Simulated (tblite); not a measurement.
**H2SO2 (SMILES O=[SH2]=O) at 3 levels**

We compute a comparison of 3 runs (GFN2-xTB, GFN1-xTB, IPEA1-xTB) of H2SO2. 

Program for the calculation: tblite 0.8.0.

21 further runs of the same task are left out: 21 set aside as unsound or not needed.

## Step 1: The molecule

H2SO2: 5 atoms, total charge 0, spin state singlet. As SMILES, `O=[SH2]=O`. The O1–S2 distance was set to 2.138 Å, away from the relaxed value.

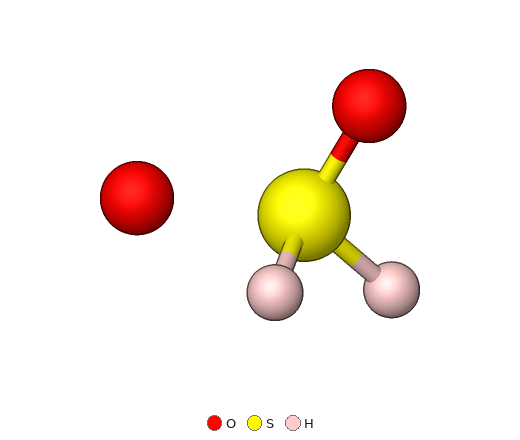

Viewed from a chosen angle; oxygen red, sulfur yellow, hydrogen pink.

## Step 2: Energy and gradient at GFN2-xTB (run 1)

start.xyz

```xyz
5
start geometry
O     -1.486321     0.420806     1.530051
S      0.013430    -0.014140     0.070290
O      1.269430    -0.576280     0.440760
H     -0.558620    -0.842170    -0.901330
H      0.262150     1.156770    -0.653170
```

job.py

```python
import json
import numpy as np
from tblite.interface import Calculator
from tblite.interface import symbols_to_numbers

symbols = list(map(str, np.loadtxt("start.xyz", skiprows=2, usecols=0, dtype=str, ndmin=1)))
numbers = np.array(symbols_to_numbers(symbols))
positions = np.loadtxt("start.xyz", skiprows=2, usecols=(1, 2, 3), ndmin=2) / 0.5291772

tb = Calculator("GFN2-xTB", numbers, positions, charge=0, uhf=0)
tb.set("accuracy", 0.1)
res = tb.singlepoint()

print(f"E(total): {res.get('energy'):.8f} Eh")
eps = np.atleast_2d(res.get("orbital-energies")) * 27.211386
occ = np.atleast_2d(res.get("orbital-occupations"))
filled = occ.sum(axis=0) if eps.shape[0] == 1 else occ[0]
homo = np.nonzero(filled > 0.5)[0].max()
print("  MO   occupation   energy/eV")
for i in range(max(0, homo - 4), min(eps.shape[1], homo + 5)):
    print(f"{i + 1:4d} {filled[i]:10.4f} {eps[0, i]:12.4f}")
mu = res.get("dipole") * 2.541746
print(f"dipole: {np.linalg.norm(mu):.4f} D, components " + " ".join(f"{c:.4f}" for c in mu))
q = res.get("charges")
g = res.get("gradient")
print("atom     charge      dE/dx        dE/dy        dE/dz   (Eh/bohr)")
for i, s in enumerate(symbols):
    print(f"{s:<2}{i + 1:<3} {q[i]:9.4f} {g[i, 0]:12.7f} {g[i, 1]:12.7f} {g[i, 2]:12.7f}")
print(f"gradient norm {np.linalg.norm(g):.6f} Eh/bohr")
out = {k: np.asarray(res.get(k)).tolist() for k in ("energy", "gradient", "charges", "dipole", "orbital-energies", "orbital-occupations")}
out.update(symbols=symbols, positions=(positions * 0.529177210903).tolist())
json.dump(out, open("results.json", "w"))
```

The run is started by

```sh
$ python job.py
```

Log:

```text
------------------------------------------------------------
  cycle        total energy    energy error   density error
------------------------------------------------------------
      1     -11.75973865708  -1.1795572E+01   4.1269895E-01
      2     -12.11536237514  -3.5562372E-01   2.6121459E-01
      3     -12.16558851788  -5.0226143E-02   1.1933745E-01
      4     -12.16331924140   2.2692765E-03   7.2374197E-02
      5     -12.16653688404  -3.2176426E-03   1.9085162E-02
      6     -12.16680722599  -2.7034196E-04   1.0029061E-02
      7     -12.16699485836  -1.8763237E-04   4.0425864E-03
      8     -12.16700943438  -1.4576012E-05   1.2479999E-03
      9     -12.16701266414  -3.2297672E-06   3.8885713E-04
     10     -12.16701283133  -1.6718996E-07   1.5834306E-04
     11     -12.16701286513  -3.3793706E-08   8.7954458E-05
     12     -12.16701288255  -1.7420462E-08   1.2639406E-05
     13     -12.16701288277  -2.2638602E-10   3.6584938E-06
     14     -12.16701288278  -3.1388225E-12   2.3039721E-06
     15     -12.16701288278  -4.6682658E-12   4.3032768E-07
------------------------------------------------------------

 total:                                   0.003 sec
E(total): -12.16701288 Eh
  MO   occupation   energy/eV
   6     2.0000     -15.1550
   7     2.0000     -13.4765
   8     2.0000     -12.6623
   9     2.0000     -11.0541
  10     2.0000     -11.0394
  11     0.0000      -9.4690
  12     0.0000      -5.9916
  13     0.0000      -5.8205
  14     0.0000      -4.2980
dipole: 5.7334 D, components 1.1779 0.2131 -5.6071
atom     charge      dE/dx        dE/dy        dE/dz   (Eh/bohr)
O 1     -0.5411   -0.0706054    0.0204064    0.0692854
S 2      0.6737    0.0766480   -0.0218072   -0.0772205
O 3     -0.3869   -0.0067556    0.0028325   -0.0007049
H 4      0.1271    0.0001510   -0.0012477    0.0042347
H 5      0.1272    0.0005620   -0.0001840    0.0044052
gradient norm 0.150363 Eh/bohr
```

Run time: 0.16 s. Hardware: 1 thread of Arm Neoverse V1, shared host.

## Step 3: Energy and forces at GFN1-xTB (run 2)

run.py

```python
import json
import numpy as np
from tblite.interface import Calculator

symbols = ["O", "S", "O", "H", "H"]
numbers = np.array([8, 16, 8, 1, 1])
positions = np.array([  # bohr
    [-2.808740, 0.795208, 2.891377],
    [0.025379, -0.026721, 0.132829],
    [2.398875, -1.089011, 0.832916],
    [-1.055639, -1.591471, -1.703267],
    [0.495392, 2.185978, -1.234312],
])

xtb = Calculator("GFN1-xTB", numbers, positions, charge=0, uhf=0)
xtb.set("verbosity", 0)
xtb.set("accuracy", 0.1)
wfn = xtb.singlepoint()

print(f"Total energy: {wfn.get('energy') * 627.5095:.8f} kcal/mol")
eps = np.atleast_2d(wfn.get("orbital-energies")) * 27.211386
occ = np.atleast_2d(wfn.get("orbital-occupations"))
filled = occ.sum(axis=0) if eps.shape[0] == 1 else occ[0]
homo = np.nonzero(filled > 0.5)[0].max()
print(f"HOMO {eps[0, homo]:.4f} eV")
if homo + 1 < eps.shape[1]:
    print(f"LUMO {eps[0, homo + 1]:.4f} eV, gap {eps[0, homo + 1] - eps[0, homo]:.4f} eV")
mu = wfn.get("dipole") * 2.541746
print(f"dipole: {np.linalg.norm(mu):.4f} D, components " + " ".join(f"{c:.4f}" for c in mu))
q = wfn.get("charges")
g = wfn.get("gradient")
print("atom     charge      dE/dx        dE/dy        dE/dz   (Eh/bohr)")
for i, s in enumerate(symbols):
    print(f"{s:<2}{i + 1:<3} {q[i]:9.4f} {g[i, 0]:12.7f} {g[i, 1]:12.7f} {g[i, 2]:12.7f}")
print(f"gradient norm {np.linalg.norm(g):.6f} Eh/bohr")
out = {k: np.asarray(wfn.get(k)).tolist() for k in ("energy", "gradient", "charges", "dipole", "orbital-energies", "orbital-occupations")}
out.update(symbols=symbols, positions=(positions * 0.529177210903).tolist())
json.dump(out, open("results.json", "w"))
```

The run is started by

```sh
$ python run.py
```

Log:

```text
Total energy: -8717.79658954 kcal/mol
HOMO -12.7343 eV
LUMO -11.2374 eV, gap 1.4969 eV
dipole: 6.8113 D, components 1.2771 0.3056 -6.6835
atom     charge      dE/dx        dE/dy        dE/dz   (Eh/bohr)
O 1     -0.4879   -0.0746702    0.0211499    0.0767464
S 2      0.3588    0.1025632   -0.0373052   -0.0381074
O 3     -0.3258   -0.0251597    0.0109356   -0.0050567
H 4      0.2274   -0.0084751   -0.0147335   -0.0189620
H 5      0.2275    0.0057418    0.0199533   -0.0146203
gradient norm 0.165371 Eh/bohr
```

It took 0.16 s on 1 thread of Arm Neoverse V1, shared host.

## Step 4: Energy and forces at IPEA1-xTB (run 3)

geom.xyz

```xyz
5

O     -1.486321     0.420806     1.530051
S      0.013430    -0.014140     0.070290
O      1.269430    -0.576280     0.440760
H     -0.558620    -0.842170    -0.901330
H      0.262150     1.156770    -0.653170
```

run.py

```python
# IPEA1-xTB energy and gradient
import json
import numpy as np
from tblite.interface import Calculator
from tblite.interface import symbols_to_numbers

symbols = list(map(str, np.loadtxt("geom.xyz", skiprows=2, usecols=0, dtype=str, ndmin=1)))
numbers = np.array(symbols_to_numbers(symbols))
positions = np.loadtxt("geom.xyz", skiprows=2, usecols=(1, 2, 3), ndmin=2) / 0.529177210903

xtb = Calculator("IPEA1-xTB", numbers, positions, charge=0, uhf=0)
xtb.set("accuracy", 0.1)
xtb.add("spin-polarization", 1.0)
res = xtb.singlepoint()

print(f"Total energy: {res.get('energy'):.8f} Eh")
eps = np.atleast_2d(res.get("orbital-energies")) * 27.211386
occ = np.atleast_2d(res.get("orbital-occupations"))
filled = occ.sum(axis=0) if eps.shape[0] == 1 else occ[0]
homo = np.nonzero(filled > 0.5)[0].max()
print(f"HOMO {eps[0, homo]:.4f} eV")
if homo + 1 < eps.shape[1]:
    print(f"LUMO {eps[0, homo + 1]:.4f} eV, gap {eps[0, homo + 1] - eps[0, homo]:.4f} eV")
mu = res.get("dipole") * 2.541746
print(f"Dipole moment: {np.linalg.norm(mu):.4f} D, components " + " ".join(f"{c:.4f}" for c in mu))
q = res.get("charges")
g = res.get("gradient")
print("atom     charge      dE/dx        dE/dy        dE/dz   (Eh/bohr)")
for i, s in enumerate(symbols):
    print(f"{s:<2}{i + 1:<3} {q[i]:9.4f} {g[i, 0]:12.7f} {g[i, 1]:12.7f} {g[i, 2]:12.7f}")
print(f"gradient norm {np.linalg.norm(g):.6f} Eh/bohr")
out = {k: np.asarray(res.get(k)).tolist() for k in ("energy", "gradient", "charges", "dipole", "orbital-energies", "orbital-occupations")}
out.update(symbols=symbols, positions=(positions * 0.529177210903).tolist())
json.dump(out, open("results.json", "w"))
```

The run is started by

```sh
$ python run.py
```

Log:

```text
------------------------------------------------------------
  cycle        total energy    energy error   density error
------------------------------------------------------------
      1     -13.07474913461  -1.3126241E+01   4.8998349E-01
      2     -12.54224992611   5.3249921E-01   9.1467915E-01
      3     -13.53958846004  -9.9733853E-01   2.8241032E-01
      4     -13.93206041646  -3.9247196E-01   1.2969950E-01
      5     -14.01009851507  -7.8038099E-02   4.2331427E-02
      6     -14.01305662669  -2.9581116E-03   3.0932926E-02
      7     -14.01702065486  -3.9640282E-03   1.8728060E-03
      8     -14.01702777693  -7.1220666E-06   4.5937966E-04
      9     -14.01702885967  -1.0827488E-06   2.3856814E-04
     10     -14.01702913295  -2.7327263E-07   1.0313875E-04
     11     -14.01702919164  -5.8693013E-08   3.0423775E-05
     12     -14.01702919702  -5.3842761E-09   2.6111274E-06
     13     -14.01702919706  -3.8124170E-11   3.4867509E-07
------------------------------------------------------------

 total:                                   0.004 sec
Total energy: -14.01702920 Eh
HOMO -11.2114 eV
LUMO -9.3310 eV, gap 1.8804 eV
Dipole moment: 6.2879 D, components 1.9473 -0.0572 -5.9785
atom     charge      dE/dx        dE/dy        dE/dz   (Eh/bohr)
O 1     -0.4044   -0.1092517    0.0313366    0.1091354
S 2      0.3056    0.1209929   -0.0436292   -0.0481095
O 3     -0.2247   -0.0163956    0.0080799   -0.0110794
H 4      0.1617   -0.0098758   -0.0276447   -0.0286835
H 5      0.1617    0.0145301    0.0318573   -0.0212630
gradient norm 0.217957 Eh/bohr
```

Run time: 0.16 s. Hardware: 1 thread of Arm Neoverse V1, shared host.

## Step 5: The series

| run | level | spin polarization | energy (Eh) | dipole moment (D) | HOMO energy (eV) | LUMO energy (eV) | wall time |
| --- | --- | --- | --- | --- | --- | --- | --- |
| 1 | GFN2-xTB | – | -12.167013 | 5.73 | -11.04 | -9.47 | 0.16 s |
| 2 | GFN1-xTB | – | -13.892693 | 6.81 | -12.73 | -11.24 | 0.16 s |
| 3 | IPEA1-xTB | 1 | -14.017029 | 6.29 | -11.21 | -9.33 | 0.16 s |

## Step 6: Outcome

```
                       quantity         value
            run 3: total energy  -14.01703 Eh
           run 3: dipole moment        6.29 D
             run 3: HOMO energy     -11.21 eV
             run 3: LUMO energy      -9.33 eV
           run 3: HOMO–LUMO gap       1.88 eV
run 3: largest force on an atom    8.103 eV/Å
```

The dipole moment (its size) runs from 5.73 D (GFN2-xTB) to 6.81 D (GFN1-xTB). The HOMO–LUMO gap runs from 1.50 eV (GFN1-xTB) to 1.88 eV (IPEA1-xTB). Force-field and semi-empirical energies have zeros of their own, so their totals don't compare. All runs together took 0.48 s, the longest 0.16 s.
